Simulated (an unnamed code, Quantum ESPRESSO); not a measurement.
# Thickness dependence of 2H-MoSe2, part 2 of 8

Aim: screening, gap and ionisation potential of 2H-MoSe2 against the number of layers.

Quantum ESPRESSO 7.5; plane-wave DFT, PBEsol, GBRV ultrasoft pseudopotentials; geometry by the unnamed code with PAW datasets.

So far: The structure; Relaxation with the unnamed code, 1 layer.

### Step 3. SCF with pw.x, 1 layer: no field

The zero-field run is the reference. tefield and dipfield are on already, so that all runs share k-points and boundary.

Level of this step: plane-wave DFT, PBEsol, GBRV ultrasoft pseudopotentials (Quantum ESPRESSO 7.5).

Contents of n1.f0.in:

```
&control
  prefix = 'n1.f0'
  outdir = './out'
  pseudo_dir = './pseudo'
  calculation = 'scf'
  tprnfor = .true.
  tefield = .true.
  dipfield = .true.
/
&system
  ibrav = 0
  nat = 3
  ntyp = 2
  ecutwfc = 40
  ecutrho = 200
  occupations = 'smearing'
  smearing = 'fd'
  degauss = 0.004
  edir = 3
  emaxpos = 0.97
  eopreg = 0.04
  eamp = 0.0
  nbnd = 17
/
&electrons
  conv_thr = 1e-09
  mixing_beta = 0.4
  electron_maxstep = 120
  mixing_mode = 'plain'
/
ATOMIC_SPECIES
  Se  78.9710  se_pbesol_v1.uspp.F.UPF
  Mo  95.9500  mo_pbesol_v1.uspp.F.UPF
CELL_PARAMETERS angstrom
  3.31989393978371 0.00000000000000 -0.00000000000000
  -1.65994696989186 2.87511248972270 -0.00000000000000
  -0.00000000000000 -0.00000000000000 20.53106367360000
ATOMIC_POSITIONS crystal
  Se  0.333333333333 0.666666666667 0.418712281309
  Mo  0.000000000000 -0.000000000000 0.500000000199
  Se  0.333333333333 0.666666666667 0.581287718492
K_POINTS automatic
  12 12 1 0 0 0
```

The run is started by

```console
$ OMP_NUM_THREADS=1 mpirun -n 4 pw.x -nk 4 -in n1.f0.in > n1.f0.out
```

The log of the run:

```text
Program PWSCF v.7.5 starts
[citation notice left out]

     Parallel version (MPI & OpenMP), running on       4 processor cores
     Number of MPI processes:                 4
     Threads/MPI process:                     1

     MPI processes distributed on     1 nodes
[...]
Current dimensions of program PWSCF are:
     Max number of different atomic species (ntypx) = 10
     Max number of k-points (npk) =  40000
     Max angular momentum in pseudopotentials (lmaxx) =  4
     Presently no symmetry can be used with electric field

     K-points division:     npool     =       4
     Subspace diagonalization in iterative solution of the eigenvalue problem:
     a serial algorithm will be used

     G-vector sticks info
     --------------------
     sticks:   dense  smooth     PW     G-vecs:    dense   smooth      PW
     Sum         547     433    151                63133    45253    8833

     Using Slab Decomposition

     bravais-lattice index     =            0
     lattice parameter (alat)  =       6.2737  a.u.
     unit-cell volume          =    1322.4739 (a.u.)^3
     number of atoms/cell      =            3
     number of atomic types    =            2
     number of electrons       =        26.00
     number of Kohn-Sham states=           17
     kinetic-energy cutoff     =      40.0000  Ry
     charge density cutoff     =     200.0000  Ry
     scf convergence threshold =      1.0E-09
     mixing beta               =       0.4000
     number of iterations used =            8  plain     mixing
     Exchange-correlation= SLA  PW   PSX  PSC
                           (   1   4  10   8   0   0   0)

     celldm(1)=   6.273690  celldm(2)=   0.000000  celldm(3)=   0.000000
     celldm(4)=   0.000000  celldm(5)=   0.000000  celldm(6)=   0.000000

     crystal axes: (cart. coord. in units of alat)
               a(1) = (   1.000000   0.000000  -0.000000 )
               a(2) = (  -0.500000   0.866025  -0.000000 )
               a(3) = (  -0.000000  -0.000000   6.184253 )

     reciprocal axes: (cart. coord. in units 2 pi/alat)
               b(1) = (  1.000000  0.577350  0.000000 )
               b(2) = (  0.000000  1.154701  0.000000 )
               b(3) = (  0.000000  0.000000  0.161701 )

     PseudoPot. # 1 for Se read from file:
     ./pseudo/se_pbesol_v1.uspp.F.UPF
     Pseudo is Ultrasoft + core correction, Zval =  6.0
     Generated by new atomic code, or converted to UPF format
     Using radial grid of  877 points,  6 beta functions with:
                l(1) =   0
                l(2) =   0
                l(3) =   1
                l(4) =   1
                l(5) =   2
                l(6) =   2
     Q(r) pseudized with  8 coefficients,  rinner =    1.300   1.300   1.300
                                                       1.300   1.300

     PseudoPot. # 2 for Mo read from file:
     ./pseudo/mo_pbesol_v1.uspp.F.UPF
     Pseudo is Ultrasoft + core correction, Zval = 14.0
     Generated by new atomic code, or converted to UPF format
     Using radial grid of  889 points,  6 beta functions with:
                l(1) =   0
                l(2) =   0
                l(3) =   1
                l(4) =   1
                l(5) =   2
                l(6) =   2
     Q(r) pseudized with  6 coefficients,  rinner =    1.000   1.000   1.000
                                                       1.000   1.000

     atomic species   valence    mass     pseudopotential
     Se                6.00    78.97100     Se( 1.00)
     Mo               14.00    95.95000     Mo( 1.00)

     No symmetry found

   Cartesian axes

     site n.     atom                  positions (alat units)
         1        Se     tau(   1) = (  -0.0000000   0.5773503   2.5894226  )
         2        Mo     tau(   2) = (   0.0000000   0.0000000   3.0921264  )
         3        Se     tau(   3) = (  -0.0000000   0.5773503   3.5948302  )

     number of k points=    74  Fermi-Dirac smearing, width (Ry)=  0.0040
                       cart. coord. in units 2pi/alat
        k(    1) = (   0.0000000   0.0000000   0.0000000), wk =   0.0138889
        k(    2) = (   0.0000000   0.0962250   0.0000000), wk =   0.0277778
        k(    3) = (   0.0000000   0.1924501   0.0000000), wk =   0.0277778
        k(    4) = (   0.0000000   0.2886751   0.0000000), wk =   0.0277778
        k(    5) = (   0.0000000   0.3849002   0.0000000), wk =   0.0277778
        k(    6) = (   0.0000000   0.4811252   0.0000000), wk =   0.0277778
        k(    7) = (   0.0000000  -0.5773503   0.0000000), wk =   0.0138889
        k(    8) = (   0.0833333   0.0481125   0.0000000), wk =   0.0277778
        k(    9) = (   0.0833333   0.1443376   0.0000000), wk =   0.0277778
        k(   10) = (   0.0833333   0.2405626   0.0000000), wk =   0.0277778
[...]
k(   74) = (  -0.5000000  -0.8660254   0.0000000), wk =   0.0138889

     Dense  grid:    63133 G-vectors     FFT dimensions: (  30,  30, 180)

     Smooth grid:    45253 G-vectors     FFT dimensions: (  25,  25, 160)

     Initial potential from superposition of free atoms

     starting charge      25.9989, renormalised to      26.0000

     negative rho (up, down):  2.869E-03 0.000E+00

     Adding external electric field

     Computed dipole along edir(3) :
        Dipole               -0.0000 Ry au,         -0.0000 Debye
        Dipole field         -0.0000 Ry au,

        Potential amp.        0.0000 Ry
        Total length         37.2462 bohr

     Starting wfcs are   21 randomized atomic wfcs

     Self-consistent Calculation

     iteration #  1     ecut=    40.00 Ry     beta= 0.40
     Davidson diagonalization with overlap
     ethr =  1.00E-02,  avg # of iterations =  2.0

     Threshold (ethr) on eigenvalues was too large:
     Diagonalizing with lowered threshold

     Davidson diagonalization with overlap
     ethr =  7.07E-04,  avg # of iterations =  1.0

     negative rho (up, down):  2.917E-03 0.000E+00

     Adding external electric field

     Computed dipole along edir(3) :
        Dipole                0.0001 Ry au,          0.0003 Debye
        Dipole field          0.0000 Ry au,

        Potential amp.       -0.0001 Ry
        Total length         37.2462 bohr

     total energy              =    -226.03049464 Ry
     estimated scf accuracy    <       0.19814824 Ry

     iteration #  2     ecut=    40.00 Ry     beta= 0.40
[...]
negative rho (up, down):  2.911E-03 0.000E+00

[...]
Dipole                0.0001 Ry au,          0.0002 Debye
[...]
total energy              =    -226.04391364 Ry
     estimated scf accuracy    <       0.46430195 Ry

     iteration #  3     ecut=    40.00 Ry     beta= 0.40
[...]
negative rho (up, down):  2.933E-03 0.000E+00

[...]
Dipole               -0.0003 Ry au,         -0.0008 Debye
[...]
total energy              =    -226.09943247 Ry
     estimated scf accuracy    <       0.00643144 Ry

     iteration #  4     ecut=    40.00 Ry     beta= 0.40
[...]
negative rho (up, down):  2.944E-03 0.000E+00

[...]
Dipole                0.0017 Ry au,          0.0043 Debye
[...]
total energy              =    -226.10016830 Ry
     estimated scf accuracy    <       0.00138726 Ry

     iteration #  5     ecut=    40.00 Ry     beta= 0.40
[...]
negative rho (up, down):  2.952E-03 0.000E+00

[...]
Dipole               -0.0058 Ry au,         -0.0147 Debye
[...]
total energy              =    -226.10041140 Ry
     estimated scf accuracy    <       0.00065035 Ry

     iteration #  6     ecut=    40.00 Ry     beta= 0.40
[...]
negative rho (up, down):  2.957E-03 0.000E+00

[...]
Dipole                0.0004 Ry au,          0.0010 Debye
[...]
total energy              =    -226.10048938 Ry
     estimated scf accuracy    <       0.00018370 Ry

     iteration #  7     ecut=    40.00 Ry     beta= 0.40
[...]
negative rho (up, down):  2.958E-03 0.000E+00

[...]
Dipole                0.0002 Ry au,          0.0004 Debye
[...]
total energy              =    -226.10052754 Ry
     estimated scf accuracy    <       0.00001964 Ry

     iteration #  8     ecut=    40.00 Ry     beta= 0.40
[...]
negative rho (up, down):  2.959E-03 0.000E+00

[...]
Dipole               -0.0000 Ry au,         -0.0000 Debye
[...]
total energy              =    -226.10054218 Ry
     estimated scf accuracy    <       0.00000031 Ry

     iteration #  9     ecut=    40.00 Ry     beta= 0.40
[...]
negative rho (up, down):  2.960E-03 0.000E+00

[...]
Dipole                0.0000 Ry au,          0.0000 Debye
[...]
total energy              =    -226.10054267 Ry
     estimated scf accuracy    <       0.00000014 Ry

     iteration # 10     ecut=    40.00 Ry     beta= 0.40
[...]
negative rho (up, down):  2.960E-03 0.000E+00

[...]
Dipole               -0.0000 Ry au,         -0.0000 Debye
[...]
total energy              =    -226.10054269 Ry
     estimated scf accuracy    <       0.00000002 Ry

     iteration # 11     ecut=    40.00 Ry     beta= 0.40
[...]
negative rho (up, down):  2.961E-03 0.000E+00

[...]
Dipole                0.0000 Ry au,          0.0001 Debye
[...]
End of self-consistent calculation

          k = 0.0000 0.0000 0.0000 (  5683 PWs)   bands (ev):

   -61.3650 -35.5292 -35.3619 -35.3619 -14.7685 -13.7651  -5.9840  -2.7286
    -2.7286  -2.4129  -1.7506  -1.7506  -0.8467   2.2344   2.2344   2.4789
     2.4789

          k = 0.0000 0.0962 0.0000 (  5663 PWs)   bands (ev):

   -61.3636 -35.5258 -35.3783 -35.3657 -14.6760 -13.7144  -5.8689  -2.9746
    -2.7166  -2.6351  -1.9044  -1.5930  -0.8781   1.9587   2.0603   2.3360
     2.3781

          k = 0.0000 0.1925 0.0000 (  5685 PWs)   bands (ev):

   -61.3596 -35.5165 -35.4231 -35.3760 -14.4113 -13.5696  -5.5615  -3.5805
    -3.2683  -2.3732  -2.2702  -1.6053  -1.0431   1.4606   1.6901   1.9979
     2.7013

          k = 0.0000 0.2887 0.0000 (  5661 PWs)   bands (ev):

   -61.3543 -35.5038 -35.4836 -35.3900 -14.0154 -13.3547  -5.2458  -4.2453
    -3.9215  -2.6848  -2.0025  -1.9235  -1.3798   1.2275   1.6372   1.9026
     3.0247

          k = 0.0000 0.3849 0.0000 (  5653 PWs)   bands (ev):

   -61.3489 -35.5436 -35.4911 -35.4040 -13.5658 -13.1148  -5.4864  -4.5993
    -4.4284  -3.0365  -2.2358  -1.6255  -1.5846   1.3338   1.3861   2.3651
     3.2519

          k = 0.0000 0.4811 0.0000 (  5655 PWs)   bands (ev):

   -61.3449 -35.5870 -35.4818 -35.4142 -13.1874 -12.9189  -6.0041  -5.1227
    -4.3885  -3.2661  -2.4091  -1.4459  -1.3593   1.2872   1.5603   2.7580
     3.3724

[...]
the Fermi energy is     0.1248 ev

!    total energy              =    -226.10054270 Ry
     estimated scf accuracy    <          5.0E-10 Ry
     smearing contrib. (-TS)   =      -0.00000001 Ry
     internal energy E=F+TS    =    -226.10054269 Ry

     The total energy is F=E-TS. E is the sum of the following terms:
     one-electron contribution =   -1042.67444543 Ry
     hartree contribution      =     522.27049997 Ry
     xc contribution           =     -78.04660223 Ry
     ewald contribution        =     372.35000499 Ry
     electric field correction =       0.00000000 Ry

     convergence has been achieved in  11 iterations

     negative rho (up, down):  2.961E-03 0.000E+00

     Forces acting on atoms (cartesian axes, Ry/au):

     atom    1 type  1   force =     0.00000003   -0.00000013    0.01572668
     atom    2 type  2   force =    -0.00000001    0.00000023    0.00000298
     atom    3 type  1   force =    -0.00000001   -0.00000010   -0.01572966

     Total force =     0.022243     Total SCF correction =     0.000090

[...]
=------------------------------------------------------------------------------=
   JOB DONE.
=------------------------------------------------------------------------------=
```

Hardware: 4 MPI ranks of Arm Neoverse V1, shared host.

Read from the output:

```
free energy                          : -3076.2546 eV
Fermi energy                         : 0.1248 eV
dipole along the normal              : 2.08e-5 e·Å
valence top, on the run's zero       : -0.6005 eV
conduction bottom, on the run's zero : 0.8509 eV
gap by band count                    : 1.451 eV
```

The run needed 11 iterations to bring the estimated error under 1e-09 Ry; the largest force on any atom, held or free, is 0.40 eV/Å.

### Step 4. Potential by pp.x, 1 layer

The vacuum level is read from the electrostatic potential (plot_num = 11), averaged over planes.

Contents of n1.f0.pot.in:

```
&inputpp
  prefix = 'n1.f0'
  outdir = './out'
  filplot = 'n1.f0.pot.dat'
  plot_num = 11
/
```

The run is started by

```console
$ OMP_NUM_THREADS=1 mpirun -n 4 pp.x -in n1.f0.pot.in > n1.f0.pot.out
```

The log of the run:

```text
[banner, memory and clock lines left out]
Program POST-PROC v.7.5 starts

          URL

     ./out/n1.f0.save/

     IMPORTANT: XC functional enforced from input :
     Exchange-correlation= PBESOL
                           (   1   4  10   8   0   0   0)
     Any further DFT definition will be discarded
     Please, verify this is what you really want

     negative rho (up, down):  2.961E-03 0.000E+00

     Adding external electric field

     Computed dipole along edir(3) :
        Dipole                0.0000 Ry au,          0.0001 Debye
        Dipole field          0.0000 Ry au,

        Potential amp.       -0.0000 Ry
        Total length         37.2462 bohr

     Calling punch_plot, plot_num =  11

     Adding external electric field

     Computed dipole along edir(3) :
        Dipole                0.0000 Ry au,          0.0001 Debye
        Dipole field          0.0000 Ry au,

        Potential amp.       -0.0000 Ry
        Total length         37.2462 bohr

     Writing data to file  n1.f0.pot.dat
     Message from routine chdens:
     namelist plot not found or invalid, exiting
```

Hardware: 4 MPI ranks.

Read from the output:

* slope of the potential above: 4.84e-5 eV/Å
* upper vacuum line continued to the top atoms, over the valence top: 5.390 eV
* slope of the potential below: -3.28e-5 eV/Å
* lower vacuum line continued to the bottom atoms, over the valence top: 5.390 eV
* vacuum level at the upper face over the valence top of the mesh: 5.390 eV
* vacuum level at the lower face over the valence top of the mesh: 5.390 eV

Electrostatic potential energy of an electron, with the sawtooth; zero at the highest filled level of the SCF mesh. Potential energy, planar mean against z:

```
z (Å)  potential energy, planar mean (eV)
    0                                5.39
    1                                5.39
    2                                5.39
    3                                5.39
    4                                5.39
    5                                5.39
    6                                5.37
    7                                4.94
    8                               -3.56
    9                               -10.2
   10                               -19.8
   11                               -6.05
   12                               -15.5
   13                                3.19
   14                                5.28
   15                                5.38
   16                                5.39
   17                                5.39
   18                                5.39
   19                                5.39
   20                                5.39
```

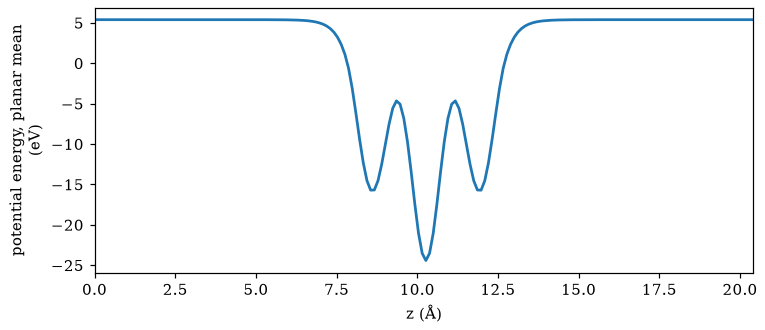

Potential energy, planar mean, plotted against z.

### Step 5. Ground state, 1 layer: field 0.1 V/Å

eamp is the field in Hartree atomic units (1 a.u. = 51.42 V/Å). With dipfield on, it is the field in the vacuum beside an isolated sheet. The run starts from the density of the one before.

n1.f1.in, as its differences from the input of step 3:

```diff
@@ -1,3 +1,3 @@
 &control
-  prefix = 'n1.f0'
+  prefix = 'n1.f1'
   outdir = './out'
@@ -21,3 +21,3 @@
   eopreg = 0.04
-  eamp = 0.0
+  eamp = 0.00194469
   nbnd = 17
@@ -29,2 +29,3 @@
   mixing_mode = 'plain'
+  startingpot = 'file'
 /
```

The run is started by

```console
$ cp -r out/n1.f0.save out/n1.f1.save
$ OMP_NUM_THREADS=1 mpirun -n 4 pw.x -nk 4 -in n1.f1.in > n1.f1.out
```

The log of the run:

```text
[banner, memory and clock lines left out]
Program PWSCF v.7.5 starts
[...]
number of electrons       =        26.00
     number of Kohn-Sham states=           17
     kinetic-energy cutoff     =      40.0000  Ry
     charge density cutoff     =     200.0000  Ry
[...]
number of k points=    74  Fermi-Dirac smearing, width (Ry)=  0.0040
[...]
Dense  grid:    63133 G-vectors     FFT dimensions: (  30,  30, 180)
[...]
The initial density is read from file :
[...]
negative rho (up, down):  2.961E-03 0.000E+00
[...]
Starting wfcs are   21 randomized atomic wfcs
[...]
negative rho (up, down):  2.959E-03 0.000E+00
[...]
estimated scf accuracy    <       0.01088294 Ry
[...]
negative rho (up, down):  2.960E-03 0.000E+00
[...]
estimated scf accuracy    <       0.14540609 Ry
[...]
negative rho (up, down):  2.960E-03 0.000E+00
[...]
estimated scf accuracy    <       0.00005699 Ry
[...]
negative rho (up, down):  2.960E-03 0.000E+00
[...]
estimated scf accuracy    <       0.00002589 Ry
[...]
negative rho (up, down):  2.960E-03 0.000E+00
[...]
estimated scf accuracy    <       0.00000595 Ry
[...]
negative rho (up, down):  2.960E-03 0.000E+00
[...]
estimated scf accuracy    <       0.00000044 Ry
[...]
negative rho (up, down):  2.960E-03 0.000E+00
[...]
estimated scf accuracy    <       0.00000004 Ry
[...]
negative rho (up, down):  2.960E-03 0.000E+00
[...]
estimated scf accuracy    <          6.3E-09 Ry
[...]
negative rho (up, down):  2.960E-03 0.000E+00
[...]
Computed dipole along edir(3) :
        Dipole                0.0554 Ry au,          0.1408 Debye
        Dipole field          0.0005 Ry au,
        E field amplitude [Ha a.u.]:  1.9447E-03
        Potential amp.        0.1056 Ry
        Total length         37.2462 bohr
[...]
the Fermi energy is     0.1393 ev
!    total energy              =    -226.10065069 Ry
     estimated scf accuracy    <          8.4E-10 Ry
     smearing contrib. (-TS)   =      -0.00000001 Ry
     internal energy E=F+TS    =    -226.10065068 Ry
[...]
one-electron contribution =   -1042.67368734 Ry
     hartree contribution      =     522.26980162 Ry
     xc contribution           =     -78.04658361 Ry
     ewald contribution        =     372.35000499 Ry
     electric field correction =      -0.00018634 Ry
     convergence has been achieved in   9 iterations
     negative rho (up, down):  2.960E-03 0.000E+00
[...]
Total force =     0.022240     Total SCF correction =     0.000195
[...]
```

This step gave:

| Item | Value |
| --- | --- |
| free energy | -3076.2561 eV |
| Fermi energy | 0.1393 eV |
| dipole along the normal | 0.02931 e·Å |
| valence top, on the run's zero | -0.5860 eV |
| conduction bottom, on the run's zero | 0.8654 eV |

### Step 6. Electrostatic potential, 1 layer

Contents of n1.f1.pot.in:

```
&inputpp
  prefix = 'n1.f1'
  outdir = './out'
  filplot = 'n1.f1.pot.dat'
  plot_num = 11
/
```

The run is started by

```console
$ OMP_NUM_THREADS=1 mpirun -n 4 pp.x -in n1.f1.pot.in > n1.f1.pot.out
```

Hardware: 4 MPI ranks.

Read from the output:

| Item | Value |
| --- | --- |
| slope of the potential above | 0.1000 eV/Å |
| upper vacuum line continued to the top atoms, over the valence top | 5.280 eV |
| slope of the potential below | 0.09996 eV/Å |
| lower vacuum line continued to the bottom atoms, over the valence top | 5.502 eV |

The slope in the vacuum is 0.100 eV/Å for an applied 0.10 V/Å, as it should be.

(Part 2 of 8 ends here.)

[Logs are printed without paths, hosts, clocks, repeated set-up lines and the standing remarks that a program may print on its own settings, such as how far it seeks lower states.]

[Hosts, paths, dates, database ids (printed as entryN), source tags and the programs' standing remarks are cut or masked in the printed files.]

[Maps of the electrostatic potential energy from the unnamed code leave out the sawtooth potential of an applied field or a dipole correction, so their vacuum need not be flat; planar profiles and work functions include it.]
